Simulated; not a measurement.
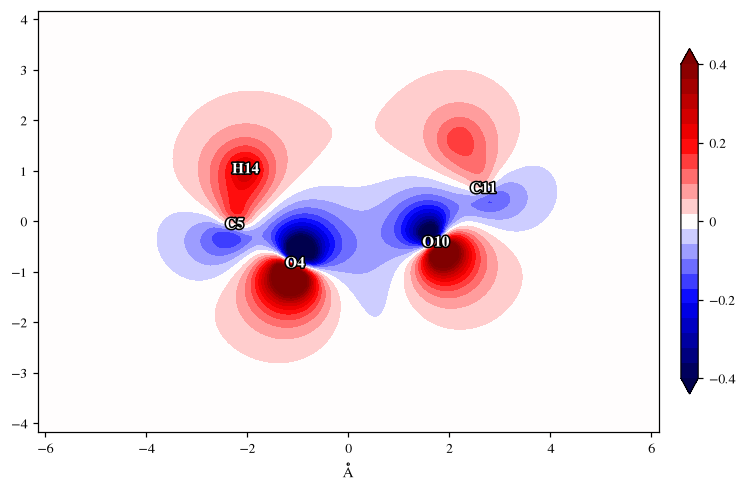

The picture shows: C4H14In2O2. The HOMO−1 on the plane of atoms O4, C5 and H14 (values in Å⁻³ᐟ²; the overall sign is arbitrary).

Geometry: PBE-D4/def2-SVP; core potentials replace the inner electrons of In; not at a stationary point (largest force 0.6 eV/Å).

These are results of RKS PBE0-D4/def2-TZVP, not measurements.

Input

```
crystal:
  periodic: [false, false, false]
  atoms:
    - {symbol: In, position_ang: [-1.266242, -1.130985, -0.573702]}
    - {symbol: H, position_ang: [-1.094011, -2.678762, -1.317167]}
    - {symbol: H, position_ang: [-2.583784, -0.088304, -0.133277]}
    - {symbol: O, position_ang: [0.273293, 0.161756, -1.483047]}
    - {symbol: C, position_ang: [-0.102871, 1.389804, -2.099077]}
    - {symbol: C, position_ang: [1.074724, 2.018987, -2.830416]}
    - {symbol: In, position_ang: [1.783159, 0.169940, 0.124544]}
    - {symbol: H, position_ang: [3.019404, -0.941215, -0.338227]}
    - {symbol: H, position_ang: [1.716241, 1.735915, 0.872801]}
    - {symbol: O, position_ang: [0.201381, -1.042200, 1.069055]}
    - {symbol: C, position_ang: [-0.232195, -0.760784, 2.395029]}
    - {symbol: C, position_ang: [-1.169790, -1.845899, 2.907310]}
    - {symbol: H, position_ang: [-0.925439, 1.191419, -2.825581]}
    - {symbol: H, position_ang: [-0.512177, 2.110246, -1.348563]}
    - {symbol: H, position_ang: [1.895737, 2.268521, -2.123459]}
    - {symbol: H, position_ang: [0.775139, 2.960450, -3.332581]}
    - {symbol: H, position_ang: [1.477763, 1.325911, -3.594581]}
    - {symbol: H, position_ang: [0.660099, -0.700337, 3.061712]}
    - {symbol: H, position_ang: [-0.737269, 0.235506, 2.453713]}
    - {symbol: H, position_ang: [-1.485849, -1.641390, 3.950209]}
    - {symbol: H, position_ang: [-2.091434, -1.901167, 2.287659]}
    - {symbol: H, position_ang: [-0.675889, -2.837415, 2.877635]}
basis:
  gaussian: {orbitals: def2-TZVP, initial_orbitals: start.molden}
hamiltonian: {xc: pbe0, dispersion: d4}
scf: {omitted_lower_state_checks: [starts]}
output: {forces: true, orbitals: {seedname: orbitals}}
```

Launched as:

```sh
dft run in.yaml --threads 2 --pin off --events-out ev --progress --plain --max-ram 32768MiB --backend cuda --devices 0, --max-vram 18GiB
```

Question: What is the character of this orbital?

Answer: By Hirshfeld shares it lies mainly on O4 (about 15 %), O10 (about 15 %), H9 (about 10 %), H3 (about 10 %), In1 (about 10 %) and In7 (about 10 %). Its energy is −7.74 eV.

The PBE0-D4/def2-TZVP single point behind this (22 atoms in its input) took 6.5 s of wall time on one NVIDIA H100 GPU, with 2 threads of AMD EPYC 7R13. The host and GPU were shared, and the program was a development build.
